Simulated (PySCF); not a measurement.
```yaml
atoms:
  - { symbol: C, position_ang: [-0.6064, -1.9370, 0.1140] }
  - { symbol: C, position_ang: [-0.1928, -0.6587, 0.0751] }
  - { symbol: O, position_ang: [-0.9980, 0.4117, -0.1256] }
  - { symbol: C, position_ang: [-2.3678, 0.1941, -0.3028] }
  - { symbol: C, position_ang: [1.2134, -0.2340, 0.2335] }
  - { symbol: C, position_ang: [1.5141, 1.0680, 1.0034] }
  - { symbol: Si, position_ang: [1.9369, 1.1662, -0.7995] }
  - { symbol: H, position_ang: [0.1223, -2.7267, 0.2948] }
  - { symbol: H, position_ang: [-1.6447, -2.2305, -0.0376] }
  - { symbol: H, position_ang: [-2.8329, 1.1790, -0.4378] }
  - { symbol: H, position_ang: [-2.8155, -0.3015, 0.5767] }
  - { symbol: H, position_ang: [-2.5675, -0.4259, -1.1946] }
  - { symbol: H, position_ang: [1.8913, -1.0672, 0.4428] }
  - { symbol: H, position_ang: [0.6279, 1.6165, 1.3387] }
  - { symbol: H, position_ang: [2.3067, 1.0149, 1.7568] }
  - { symbol: H, position_ang: [3.3584, 1.0451, -1.2115] }
  - { symbol: H, position_ang: [1.0680, 1.9322, -1.7229] }
```

Geometry: PBE0-D3(BJ)/def2-SVP.

Computed with PySCF 2.14.0, PBE0/pcSseg-1, SCF density, gas phase, non-relativistic.

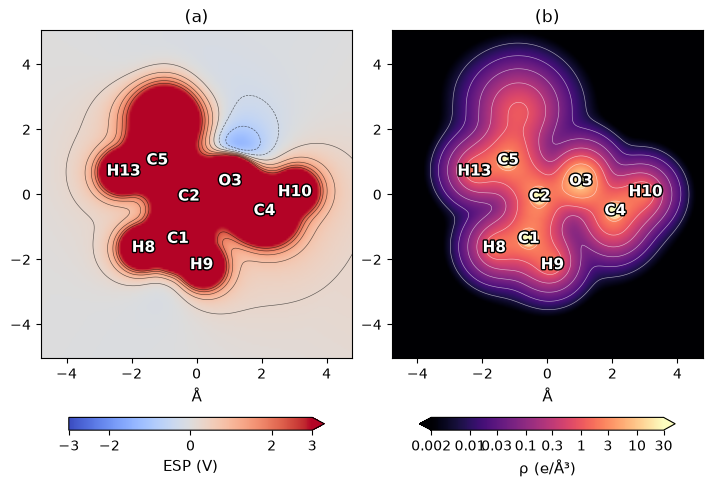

C₅H₁₀OSi. (a) molecular electrostatic potential; (b) total electron density on the plane of atoms C1, C2 and O3.

### Interpret the plot.

The section cuts through C, O and H sites. C–C (1.34 Å): ρ at the midpoint is about 2.2 e/Å³. C–O (1.35 Å): the density is about 2.3 e/Å³ at the midpoint, with its minimum of 2 e/Å³ about 0.5 Å from C. C–H (1.09 Å): the density is about 2 e/Å³ at the midpoint. C–O (1.40 Å): the density is about 2.1 e/Å³ at the midpoint, with its minimum of 1.8 e/Å³ about 0.5 Å from C. C–C (1.48 Å): ρ at the midpoint is about 1.8 e/Å³. Outside the dense part of the molecule the potential is most negative (−1.3 V) near O3.

The PBE0/pcSseg-1 NMR shielding run behind this (17 atoms in its input) needed 40 s on one thread of Arm Neoverse V1, with a peak memory of 0.98 GiB. The host was shared with other jobs.
